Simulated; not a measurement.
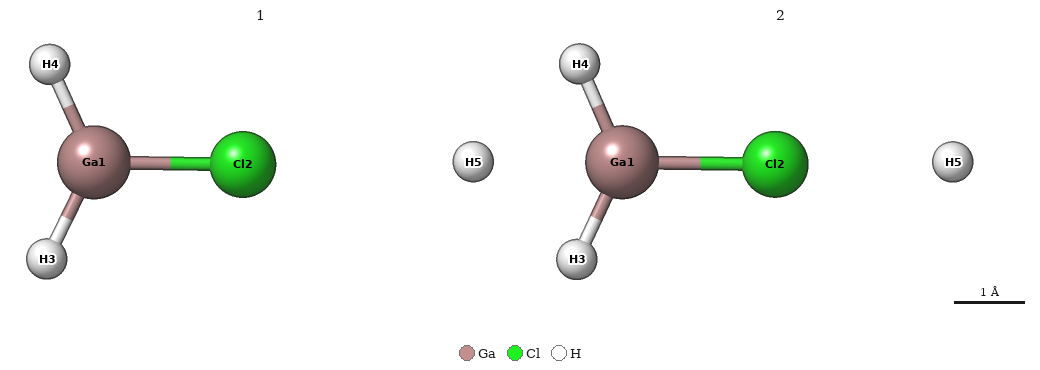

Two geometries of GaH₃Cl (multiplicity 2), drawn at one scale. One is the start of a relaxation, the other its converged end. The picture is a ball-and-stick view, seen face on.

The calculation used UKS PBE0-D4/def2-SVP. (collinear spin; force threshold 0.03 eV/Å; at most 50 steps)

Question: Which of the two is the end point?

Answer: Structure 1 is the relaxed one. The run was meant to prepare an end point of a later path (reaction) calculation, from a guessed geometry; whether the relaxed structure still is that end point isn't judged here. The energy falls by 1.30 kcal/mol in 6 geometry steps. Largest force component: 0.88 eV/Å at the start, 0.008 eV/Å at the end. H5 moves most after the best rigid fit: 0.59 Å. Largest moves by element: H 0.59 Å, Cl 0.18 Å, Ga 0.12 Å. Near-neighbour distances that change, for instance: Ga1–Cl2 2.216 → 2.157 Å.

Limits of the set-up: the start holds two separate molecules, 2.6 Å apart at their closest, whose relative position is a soft coordinate.

Time and hardware: the PBE0-D4/def2-SVP relaxation behind this (5 atoms in its input) took 25 s on one thread of AMD EPYC 7R43 (Zen 3), with a peak memory of 0.17 GiB. The host was shared with other jobs. The program was a development build.
